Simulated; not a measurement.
**AlH₃O···H₂: density, localisation and related maps**

```yaml
atoms:
  - { symbol: Al, position_ang: [-0.0516, -0.1624, 0.1971] }
  - { symbol: O, position_ang: [-0.0697, -0.6221, 1.8463] }
  - { symbol: H, position_ang: [-0.8554, -0.7441, 2.3870] }
  - { symbol: H, position_ang: [1.3717, -0.1229, -0.4783] }
  - { symbol: H, position_ang: [-1.4082, 0.0877, -0.5832] }
  - { symbol: H, position_ang: [0.1071, 2.3474, 0.5402] }
  - { symbol: H, position_ang: [0.1445, 2.0637, 1.2467] }
```

Method: RKS B3LYP-D4/def2-SVP.

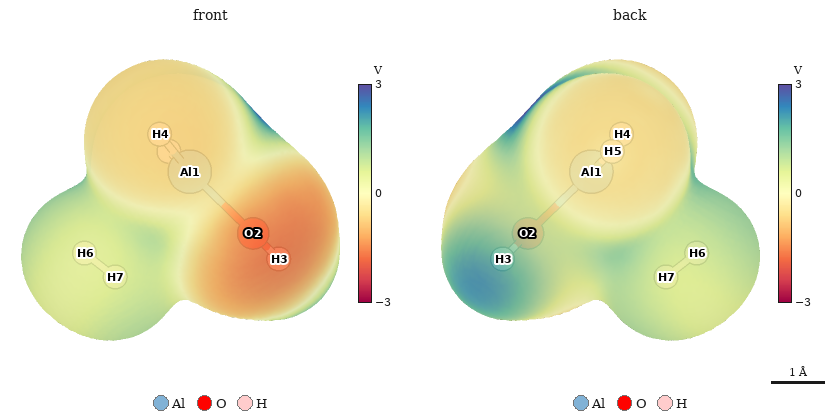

Figure 1. The molecular electrostatic potential painted on the density surface at 0.002 e/bohr³, seen from the front and from behind; red is negative and blue positive.

Describe the electrostatic potential map.

The most negative region (about −1.7 V) lies over O2, the most positive (about +2.8 V) over Al1. O2 is a likely acceptor of a hydrogen bond.

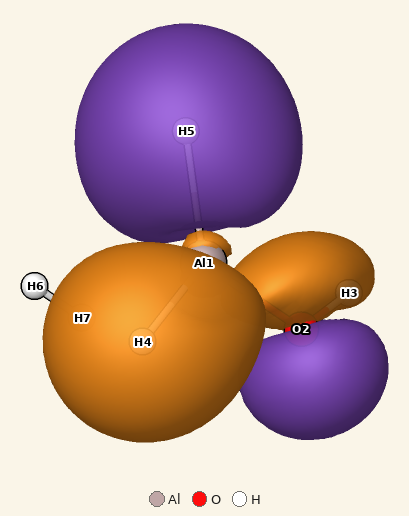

Figure 2. One frontier orbital at ±0.08 Å⁻³ᐟ² (orange and purple are the two phases), seen from one side.

Which orbital is it: HOMO or LUMO?

The HOMO, at −7.91 eV. It lies mainly on H5 (about 30 %), Al1 (about 30 %), H4 (about 20 %) and O2 (about 20 %).

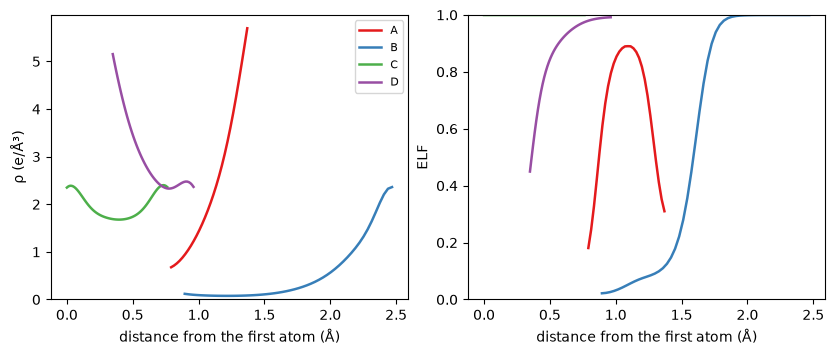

Figure 3. Total electron density and electron localisation function along straight lines between neighbouring atoms. The curves leave out the atomic cores.

Which curve belongs to which contact (Al–H, Al–O, H–H and O–H)? The first atom named is at distance zero.

Curve A: Al–O (1.71 Å): ρ is about 0.81 e/Å³ halfway; the ELF peaks at about 0.90 in the valence shell of O, 0.6 Å from its nucleus, and is about 0.40 at the midpoint. Curve B: Al1···H7 (2.47 Å): the density falls to about 0.08 e/Å³ on the way; the ELF climbs to about 1 towards the hydrogen. Curve C: H–H (0.76 Å): the density is about 1.7 e/Å³ at the midpoint; the ELF is about 1 at the midpoint. Curve D: O–H (0.96 Å): the density is about 3.6 e/Å³ at the midpoint; the ELF climbs to about 1 towards the hydrogen: an ordinary covalent bond to hydrogen.

Time and hardware: the B3LYP-D4/def2-SVP relaxation behind this (7 atoms in its input) needed 27 s (wall time) on one thread of Arm Neoverse N1, with a peak memory of 0.11 GiB. Launch command: `dft run input.yaml --threads 1 --pin off --max-ram 2048MiB --backend cpu --events-out ev --progress --plain --runs-dir out`. The host was shared, so the time is rough. The program was a development build.
